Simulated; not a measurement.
# Simulated scanning tunnelling microscopy of Nb(331)

Constant-current images of Nb(331), simulated with PBEsol, 14 × 6 k-points in the plane, at a sample bias of −0.3 V and +0.3 V. Heights count from the topmost atom.

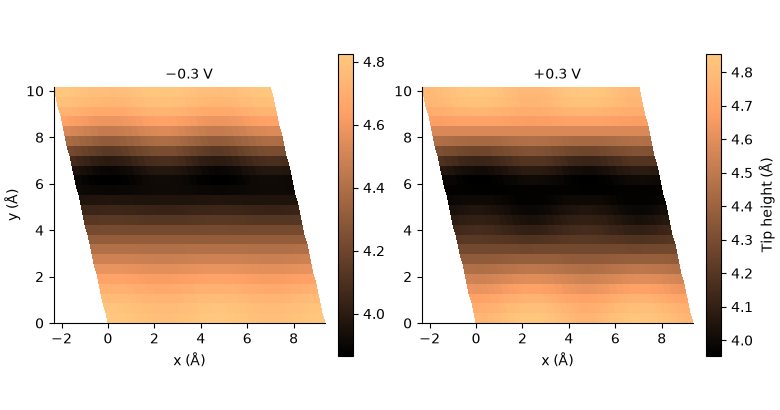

At −0.3 V, where electrons tunnel out of filled states of the sample, the tip stands highest along rows of Nb atoms, the edges of this face's steps, and its height varies by 0.96 Å. At +0.3 V, where electrons tunnel into empty states of the sample, the tip stands highest along rows of Nb atoms, the edges of this face's steps, and its height varies by 0.90 Å. Both polarities show the maximum at the same kind of site. The images rest on the density of states at the tip's centre (Tersoff–Hamann), without a real tip's shape or forces.

Cost of the run (SCF and DOS, PBEsol, Nb, 24 atoms, k-mesh 14×6×1, cutoff 420 eV): 8.3 min of wall time on 8 threads of Arm Neoverse V2, shared host.
